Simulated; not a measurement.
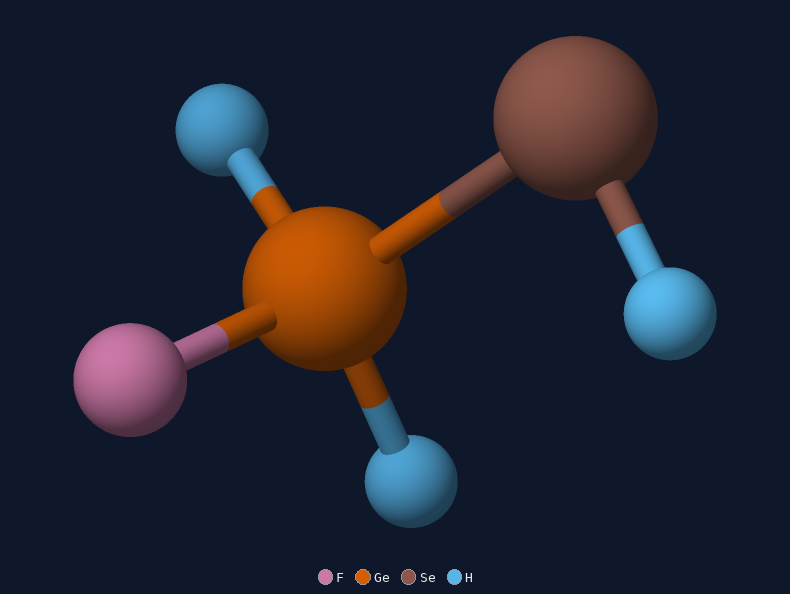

Source: calculation with the program.

Ball-and-stick drawing of a structure.

What is the molecular formula?

Answer. FGeH3Se, 6 atoms: 1 fluorine, 1 germanium, 3 hydrogen and 1 selenium.

Give the symmetry (Schoenflies symbol).

Answer. C1.

What is its SMILES?

Answer. [F][GeH2][SeH]

Count the bonded pairs by element.

Answer. 2 Ge–H, 1 F–Ge, 1 Ge–Se, 1 Se–H.

Cost: the PBE0-D4/def2-TZVP relaxation behind this (6 atoms in its input) took 11 s of wall time on 4 threads (processor not recorded). The program was a development build.
